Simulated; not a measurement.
# Pd3PtS8: a trial structure relaxed

The task: take a trial cell of Pd3PtS8 to zero force and stress.

Computed with an electronic-structure code (DFT PBE, scalar-relativistic, plane waves, PAW, unless a step's input says otherwise).

### Step 1. Starting point

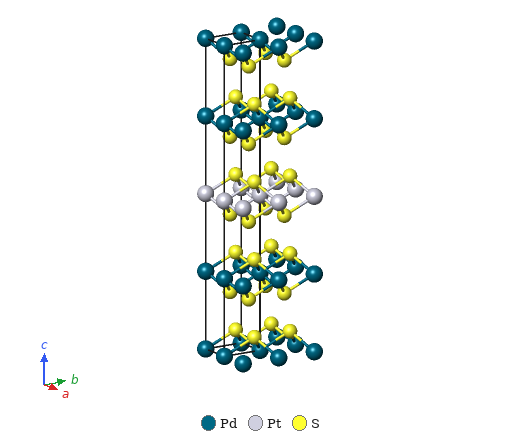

Start, viewed slightly off an axis; palladium blue, platinum light grey, sulfur yellow. 2×2×1 cells are drawn. Atoms on the faces are drawn again on the opposite ones.

As a file:

```xyz
12
Lattice="3.6999 0.0000 0.0000 -1.8499 3.2042 0.0000 0.0000 0.0000 21.0464" Properties=species:S:1:pos:R:3 pbc="T T T"
Pd    0.0000    0.0000    0.0000
Pd    0.0000    0.0000    5.2616
Pd    0.0000    0.0000   15.7848
Pt    0.0000    0.0000   10.5232
S     0.0000    2.1361    1.1944
S     0.0000    2.1361    6.4560
S     0.0000    2.1361   11.7176
S     0.0000    2.1361   16.9792
S     1.8499    1.0681    4.0672
S     1.8499    1.0681    9.3288
S     1.8499    1.0681   14.5904
S     1.8499    1.0681   19.8520
```

The start is an ordering of an alloy on its end members' structure types: elements ordered on the sites of the PtS2 type, Pt/Pd on Pt (P-3m1, No. 164).

### Step 2. The guess as it stands, on a coarse mesh

File input.yaml:

```yaml
crystal:
  lattice:
    - [3.69986307, 0.0, 0.0]
    - [-1.84993153, 3.20417541, 0.0]
    - [0.0, 0.0, 21.04636378]
  atoms:
    - { symbol: Pd, position: [0.0, 0.0, 0.0] }
    - { symbol: Pd, position: [0.0, 0.0, 0.25] }
    - { symbol: Pd, position: [0.0, 0.0, 0.75] }
    - { symbol: Pt, position: [0.0, 0.0, 0.5] }
    - { symbol: S, position: [0.33333333, 0.66666667, 0.05675] }
    - { symbol: S, position: [0.33333333, 0.66666667, 0.30675] }
    - { symbol: S, position: [0.33333333, 0.66666667, 0.55675] }
    - { symbol: S, position: [0.33333333, 0.66666667, 0.80675] }
    - { symbol: S, position: [0.66666667, 0.33333333, 0.19325] }
    - { symbol: S, position: [0.66666667, 0.33333333, 0.44325] }
    - { symbol: S, position: [0.66666667, 0.33333333, 0.69325] }
    - { symbol: S, position: [0.66666667, 0.33333333, 0.94325] }
basis:
  ecutwfc: 420
kpoints:
  mp_grid: { grid: [6, 6, 1] }
hamiltonian:
  xc: pbe
scf:
  occupations: { method: gaussian, width: 0.1 }
  lower_state_search: "off"
output:
  forces: true
  stress: true
  eigenvalues: true
```

On the command line:

```console
$ dft run input.yaml --threads 1 --pin off --max-ram 2560MiB --backend cpu --events-out ev --progress --plain --runs-dir out
```

Output, cut to the lines that bear on the results:

```text
[...]
SCF converged after 9 iterations
Free energy (F): -40660.404521 eV
[...]
E sigma→0 (E₀):  -40660.403900 eV
Entropy (-TS):   -0.001242 eV (-0.103 meV/atom)
Fermi energy:    8.256743 eV
[...]
--- Forces (eV/Å), atoms counted from 1 ---
  atom   1  Pd     0.00000000     0.00000000     0.00000000
  atom   2  Pd    -0.00000000    -0.00000000     0.00003714
  atom   3  Pd     0.00000000     0.00000000    -0.00003714
  atom   4  Pt    -0.00000000    -0.00000000     0.00000000
  atom   5  S      0.00000000    -0.00000000    -0.28803627
  atom   6  S     -0.00000000    -0.00000000    -0.31991366
  atom   7  S      0.00000000    -0.00000000    -0.37035939
  atom   8  S      0.00000000    -0.00000000    -0.28711935
[...]
--- Stress (GPa, compression-positive) ---
       -6.895853      -0.000000      -0.000000
       -0.000000      -6.895853      -0.000000
       -0.000000      -0.000000      -1.822834
  P = ⅓ Tr σ = -5.2048 GPa (-52.048 kbar)
--- Band table (eV; the first three rows and the last of 7) ---
[...]
```

Run time: 5.9 s. Hardware: 1 thread of Intel Xeon Platinum 8488C (Sapphire Rapids), shared host; peak memory 0.57 GiB.

Read-out: pressure -5.2 GPa, largest force 0.37 eV/Å, gap on this mesh 0.27 eV. A guess like this is first relaxed loosely on the coarse mesh.

### Step 3. Coarse relaxation

Edit input.yaml of step 2 so:

```diff
@@ -31 +31,6 @@
   eigenvalues: true
+relax:
+  adjacent_minimum: "off"
+  f_tol: 0.04
+  max_steps: 70
+  cell: { stress_tol: 0.4 }
```

On the command line:

```console
$ dft run input.yaml --threads 1 --pin off --max-ram 2560MiB --backend cpu --events-out ev --progress --plain --runs-dir out
```

Output:

```text
Warning: RAYON_NUM_THREADS=1 ignored (pool sized by the plan → 1); use --threads N
Engine: dft, x86_64-unknown-linux-gnu
Pseudopotentials: kind: paw
Pseudopotential: Pd, paw, valence charge 18, recommended cutoff 420 eV (normal), Pd.paw
Pseudopotential: Pt, paw, valence charge 18, recommended cutoff 420 eV (normal), Pt.paw
Pseudopotential: S, paw, valence charge 6, recommended cutoff 420 eV (normal), S.paw
Functional definition: PBE
  parameter kappa = 0.804
  parameter beta = 0.06672455060314922
  exchange = pbe_x(kappa = kappa, mu = beta*pi^2/3)
  correlation = pbe_c(beta = beta)
Crystal: 12 atoms, lattice volume = 249.505 Å³
Basis set: ecut = 420 eV, 4895 PW (Γ), exchange–correlation on 50×50×288 points (8 copies of the dense FFT grid, shifted against one another)
Bands: 72, of which v1, the nominal top of the filled ones, is band 60 counted from 1 (59 counted from 0)
Symmetry: 12 space group operations
Space group: P-3m1 (ITA 164), of the structure as read, at distance tolerance 6.3e-5 Å
k-points: 7 of 36
Non-local potential: Pd, projectors of the file, l = 0: 2, l = 1: 2, l = 2: 2, l = 3: 1
Non-local potential: Pt, projectors of the file, l = 0: 3, l = 1: 2, l = 2: 2, l = 3: 1
Non-local potential: S, projectors of the file, l = 0: 2, l = 1: 2, l = 2: 2
PAW form: soft (Blöchl's): semilocal exchange-correlation on the pseudo side does not see the compensation charge
PAW one-centre angular grid: Pd, 590 points (default); XC on 64 Gauss nodes
PAW one-centre angular grid: Pt, 590 points (default); XC on 64 Gauss nodes
PAW one-centre angular grid: S, 110 points (default); XC on 64 Gauss nodes
Initial density: superposition of atomic densities (neutral atoms: chi_scale 0, normalization atom), corrected by the library's trained network
Initial wavefunctions: pseudopotential atomic-orbital guess
Functional: x = pbe(κ = 0.804, μ = 0.2195149727645171), c = pbe(β = 0.06672455060314922)
SCF iter   1: F=—  HF=-40660.406309 eV  |F-HF|=—  |Δ(HF+E_count)|=         —  Δρ=4.00e-3  dr2=4.35e-2  ethr=1.77e-3  ⟨swp⟩=6.3  Hψ=2013  notcnv=0
preconditioner: auto → LDOS  [insulator: Δε(μ)=0.301 eV  Ē_g=7.865 eV  σ=0.100 eV  W_gap=0.96  n_scr=70 (ndim 8)  ℏωp=22.1 eV  f_vac=0.037  D(μ)=0.16/eV (n_scr^D=2)  ε∞_Penn≈8.9  β→1.0]
SCF iter   2: F=—  HF=-40660.417799 eV  |F-HF|=—  |Δ(HF+E_count)|=   1.15e-2  Δρ=4.38e-3  dr2=1.02e-1  ethr=3.62e-5  ⟨swp⟩=2.1  Hψ=928  notcnv=0  defer=2
SCF iter   3: F=—  HF=-40660.405514 eV  |F-HF|=—  |Δ(HF+E_count)|=   1.23e-2  Δρ=1.33e-3  dr2=1.22e-2  ethr=3.62e-5  ⟨swp⟩=2.0  Hψ=708  notcnv=0  defer=2
SCF iter   4: F=—  HF=-40660.404213 eV  |F-HF|=—  |Δ(HF+E_count)|=   1.30e-3  Δρ=3.30e-4  dr2=8.70e-4  ethr=1.02e-5  ⟨swp⟩=1.9  Hψ=575  notcnv=0  defer=2
SCF iter   5: F=—  HF=-40660.404129 eV  |F-HF|=—  |Δ(HF+E_count)|=   8.42e-5  Δρ=6.43e-5  dr2=1.91e-5  ethr=7.25e-7  ⟨swp⟩=2.4  Hψ=665  notcnv=0  defer=2
SCF iter   6: F=—  HF=-40660.404522 eV  |F-HF|=—  |Δ(HF+E_count)|=   3.93e-4  Δρ=3.35e-5  dr2=1.24e-5  ethr=1.60e-8  ⟨swp⟩=2.0  Hψ=749  notcnv=0  defer=2
SCF iter   7: F=—  HF=-40660.404521 eV  |F-HF|=—  |Δ(HF+E_count)|=   8.22e-7  Δρ=1.42e-5  dr2=1.95e-6  ethr=1.03e-8  ⟨swp⟩=2.0  Hψ=715  notcnv=0  defer=2
SCF iter   8: F=—  HF=-40660.404521 eV  |F-HF|=—  |Δ(HF+E_count)|=   1.41e-7  Δρ=5.06e-6  dr2=3.61e-7  ethr=1.63e-9  ⟨swp⟩=2.0  Hψ=623  notcnv=0  defer=2
SCF iter   9: F=-40660.404521 eV  HF=-40660.404521 eV  |F-HF|=2.72e-8  |Δ(HF+E_count)|=   1.97e-8  Δρ=1.61e-6  dr2=3.08e-8  ethr=8.33e-11  ⟨swp⟩=10.0  Hψ=1920  notcnv=0
SCF 1 converged in 9 iterations: F = -40660.404521 eV  dr2 = 3.08e-8
relax step   1: F+E_penalty+E_count = -40660.40452107 eV  Δ(F+E_penalty+E_count) = +0.000e0 eV  max|allowed force component| = 3.704e-1 eV/Å  Δτ_max = 0.0000 Å  P = -5.205 GPa  Ω = 249.505 Å³  (9 SCF iters, dr2 threshold 1.00e-7 eV, accepted)
[... from here on, the SCF cycles and remarks between the steps are left out ...]
relax step   2: F+E_penalty+E_count = -40660.66433903 eV  Δ(F+E_penalty+E_count) = -2.598e-1 eV  max|allowed force component| = 2.059e-1 eV/Å  Δτ_max = 0.1720 Å  P = +1.108 GPa  Ω = 229.521 Å³  energy of the carried Pulay correction = +2.989e-3 eV  (9 SCF iters, dr2 threshold 1.20e-6 eV, accepted)
relax step   3: F+E_penalty+E_count = -40660.74820867 eV  Δ(F+E_penalty+E_count) = -8.387e-2 eV  max|allowed force component| = 6.098e-2 eV/Å  Δτ_max = 0.1108 Å  P = -0.026 GPa  Ω = 240.974 Å³  energy of the carried Pulay correction = +1.246e-3 eV  (9 SCF iters, dr2 threshold 1.20e-6 eV, accepted)
relax step   4: F+E_penalty+E_count = -40660.76593354 eV  Δ(F+E_penalty+E_count) = -1.772e-2 eV  max|allowed force component| = 4.630e-2 eV/Å  Δτ_max = 0.0561 Å  P = +0.182 GPa  Ω = 246.734 Å³  energy of the carried Pulay correction = +4.001e-4 eV  (8 SCF iters, dr2 threshold 2.32e-7 eV, accepted)
relax step   5: F+E_penalty+E_count = -40660.78139067 eV  Δ(F+E_penalty+E_count) = -1.546e-2 eV  max|allowed force component| = 1.149e-1 eV/Å  Δτ_max = 0.0530 Å  P = +0.436 GPa  Ω = 256.695 Å³  energy of the carried Pulay correction = -1.018e-3 eV  (8 SCF iters, dr2 threshold 9.98e-7 eV, accepted)
relax step   6: F+E_penalty+E_count = -40660.78452811 eV  Δ(F+E_penalty+E_count) = -3.137e-3 eV  max|allowed force component| = 5.143e-2 eV/Å  Δτ_max = 0.0314 Å  P = -0.192 GPa  Ω = 258.876 Å³  energy of the carried Pulay correction = -1.321e-3 eV  (7 SCF iters, dr2 threshold 8.74e-7 eV, accepted)
relax step   7: F+E_penalty+E_count = -40660.78563282 eV  Δ(F+E_penalty+E_count) = -1.105e-3 eV  max|allowed force component| = 3.127e-3 eV/Å  Δτ_max = 0.0148 Å  P = +0.003 GPa  Ω = 258.168 Å³  energy of the carried Pulay correction = -1.223e-3 eV  (8 SCF iters, dr2 threshold 1.65e-7 eV, accepted)
relax step   8: F+E_penalty+E_count = -40660.79509369 eV  Δ(F+E_penalty+E_count) = -9.461e-3 eV  max|allowed force component| = 2.680e-3 eV/Å  Δτ_max = 0.0000 Å  P = +0.093 GPa  Ω = 258.168 Å³  stress off target by 2.51e-1 GPa  SCF on the basis re-selected at this cell (its energy is not comparable with the rows above)  (6 SCF iters)
basis re-selected at this cell: Δ(F+E_penalty+E_count) = -9.461e-3 eV, ΔP = +0.090 GPa vs the last step (what re-selecting the basis moved, of the pressure what is left beyond the Pulay correction that the steps carried, after the strain that the cell walked since its last selection, with what the two solves' SCF thresholds leave and, on support functions, any second-order correction that the steps lacked; it is no measure of the basis error at this ecutwfc). The dense FFT grid was sized anew with the basis: this SCF ran on 24×24×160 points, the steps before it on 25×25×144, so part of this shift can come from that change (see relax.cell in the input reference). This SCF's stress stands 2.51e-1 GPa from its target on what of the cell is left free (relax.cell.stress_tol is 4.00e-1 GPa) and its largest allowed force component is 2.68e-3 eV/Å (relax.f_tol is 4.00e-2 eV/Å): within both
SCF converged after 6 iterations
Free energy (F): -40660.795094 eV
Harris-Foulkes:  -40660.795094 eV  (|F-HF|=2.55e-9)
Internal energy: -40660.795094 eV  (E = F + TS)
E sigma→0 (E₀):  -40660.795094 eV
Fermi energy:    7.813436 eV
--- Per-component energies (eV) ---
  E_band       = -1500.007612
  E_kinetic    = 3015.212392
  E_local      = -16095.599377  (includes V_loc(G=0)·N_el)
  E_nonlocal   = 1071.939178
  E_hartree    = 6723.034817
  E_xc         = -1540.043510
  E_vxc        = -1631.118118  (∫ρ·V_xc dr)
  E_paw        = -25500.240996  (= ΣΔE_a)
  E_vpaw       = -1306.513888  (= ΣTr[D̂ρ^β])
  E_aug_tail   = 0.000836  (compensation charges beyond the density's cutoff)
  E_ewald      = -8335.098434
  E_smearing   = -0.000000  (= −TS)
  E_closure    = -0.000000  (closes the sum)
  Σ components = -40660.795094   (vs F -40660.795094, Δ=0.00e0)
--- Forces (eV/Å), atoms counted from 1 ---
  atom   1  Pd     0.00000000    -0.00000000     0.00000000
  atom   2  Pd     0.00000000    -0.00000000     0.00137661
  atom   3  Pd    -0.00000000     0.00000000    -0.00137661
  atom   4  Pt    -0.00000000    -0.00000000     0.00000000
  atom   5  S     -0.00000000     0.00000000    -0.00043545
  atom   6  S     -0.00000000     0.00000000     0.00267998
  atom   7  S     -0.00000000     0.00000000     0.00034224
  atom   8  S     -0.00000000     0.00000000    -0.00133274
  atom   9  S      0.00000000    -0.00000000     0.00133274
  atom  10  S      0.00000000    -0.00000000    -0.00034224
  atom  11  S      0.00000000    -0.00000000    -0.00267998
  atom  12  S      0.00000000    -0.00000000     0.00043545
  max |Σ_I F_I| component: 8.53e-18 eV/Å
--- Stress (GPa, compression-positive) ---
        0.014800      -0.000000      -0.000000
       -0.000000       0.014800       0.000000
       -0.000000       0.000000       0.250551
  P = ⅓ Tr σ = 0.0934 GPa (0.934 kbar)
--- Band table (eV; the first three rows and the last of 7) ---
  k-point 0: bands = ["-91.5855", "-78.0077", "-78.0071", "-78.0071", "-45.8094", "-45.8094", "-45.7063", "-43.7251", "-43.7251", "-43.7245", "-43.7245", "-43.7245", "-43.7245", "-43.6260", "-43.6246", "-43.6246", "-7.0754", "-6.5140", "-6.4642", "-6.4163", "-4.8688", "-4.7174", "-4.6255", "-4.5275", "1.3944", "1.3944", "1.6894", "1.8815", "1.8815", "1.8851", "1.8851", "1.8863", "1.8863", "1.9825", "2.1551", "2.3955", "4.0717", "4.0717", "4.0730", "4.0730", "4.0743", "4.0743", "4.0752", "4.0752", "5.7873", "5.8179", "5.8215", "5.9212", "6.4152", "6.6412", "6.6412", "6.7059", "6.8373", "6.9114", "6.9114", "6.9401", "6.9401", "6.9636", "6.9636", "7.2366", "9.4671", "9.4671", "9.5202", "9.5202", "9.5656", "9.5656", "10.1258", "10.1258", "12.9340", "12.9538", "13.2095", "13.3009"]
[... 3 lines left out ...]
--- Relaxed structure (7 steps of the walk, 7 accepted, 1 SCFs on fresh bases) ---
  F+E_penalty+E_count = -40660.79509369 eV   max|allowed force component| = 2.680e-3 eV/Å   (the final SCF, on the basis selected at the relaxed cell)
  cell:  # Å, volume = 258.1680 Å³
    - [3.5689180296343155, -2.78458378899859e-9, 5.24763483567388e-18]
    - [-1.7844590124056374, 3.0907736790799127, 5.247634849857231e-18]
    - [2.985073495454853e-17, 5.170298958455041e-17, 23.40446287495303]
  atoms:
    - { symbol: Pd, position: [1.6359509174052055e-33, 1.0316782867026326e-33, 1.8888811422892657e-19] }
    - { symbol: Pd, position: [-1.3316474079162987e-18, -1.3316474091160287e-18, 0.2436742962071706] }
    - { symbol: Pd, position: [1.3316474079162964e-18, 1.331647409116026e-18, 0.7563257037928292] }
    - { symbol: Pt, position: [3.0814879110195774e-33, 0.0, 0.4999999999999999] }
    - { symbol: S, position: [0.33333333333333337, 0.6666666666666667, 0.05256362616750834] }
    - { symbol: S, position: [0.33333333333333337, 0.6666666666666667, 0.29627662208613853] }
    - { symbol: S, position: [0.33333333333333337, 0.6666666666666667, 0.5525788383008251] }
    - { symbol: S, position: [0.33333333333333337, 0.6666666666666667, 0.8088276484438283] }
    - { symbol: S, position: [0.6666666666666665, 0.3333333333333333, 0.19117235155617174] }
    - { symbol: S, position: [0.6666666666666665, 0.3333333333333333, 0.4474211616991747] }
    - { symbol: S, position: [0.6666666666666665, 0.3333333333333333, 0.7037233779138614] }
    - { symbol: S, position: [0.6666666666666665, 0.3333333333333333, 0.9474363738324915] }
```

Wall time 56 s (1 thread of Intel Xeon Platinum 8488C (Sapphire Rapids), shared host); peak memory 0.58 GiB.

The steps of the relaxation:

| step | E - E(step 1) (eV/cell) | largest force component (eV/Å) | pressure (GPa) | volume (Å³) |
| --- | --- | --- | --- | --- |
| 1 | 0.0000 | 0.3704 | -5.20 | 249.50 |
| 2 | -0.2598 | 0.2059 | 1.11 | 229.52 |
| 3 | -0.3437 | 0.0610 | -0.03 | 240.97 |
| 4 | -0.3614 | 0.0463 | 0.18 | 246.73 |
| 5 | -0.3769 | 0.1149 | 0.44 | 256.70 |
| 6 | -0.3800 | 0.0514 | -0.19 | 258.88 |
| 7 | -0.3811 | 0.0031 | 0.00 | 258.17 |
| 8 | -0.3906 | 0.0027 | 0.09 | 258.17 |

Step 1 is the start. Step 8 repeats the geometry before it on a plane-wave basis chosen anew for that cell, so its energy need not be comparable with the rows above.

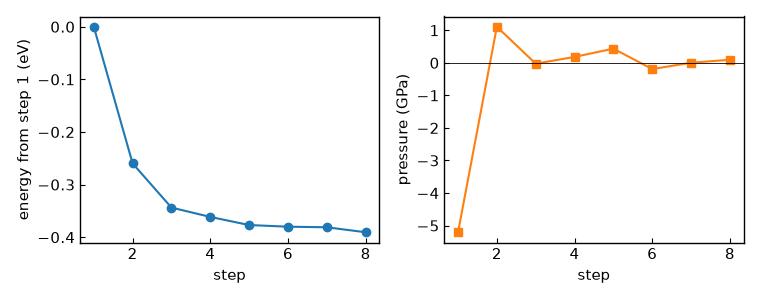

Energy and pressure along the relaxation.

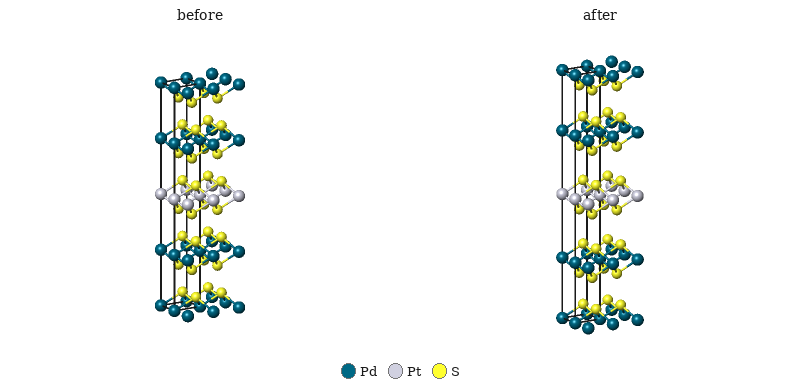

The structure before (left) and after (right) the relaxation, drawn at the same scale.

|  | before | after | change |
| --- | --- | --- | --- |
| a (Å) | 3.700 | 3.569 | -3.5 % |
| b (Å) | 3.700 | 3.569 | -3.5 % |
| c (Å) | 21.046 | 23.404 | +11.2 % |
| volume (Å³/atom) | 20.79 | 21.51 | +3.5 % |
| shortest distance (Å) | 2.447 | 2.399 | -2.0 % |
| space group (0.01 Å) | P-3m1 | P-3m1 | same |

Forces and stress were held to the start's 12 operations: a distortion of lower symmetry was not tested.

[end of part 1 of 3]
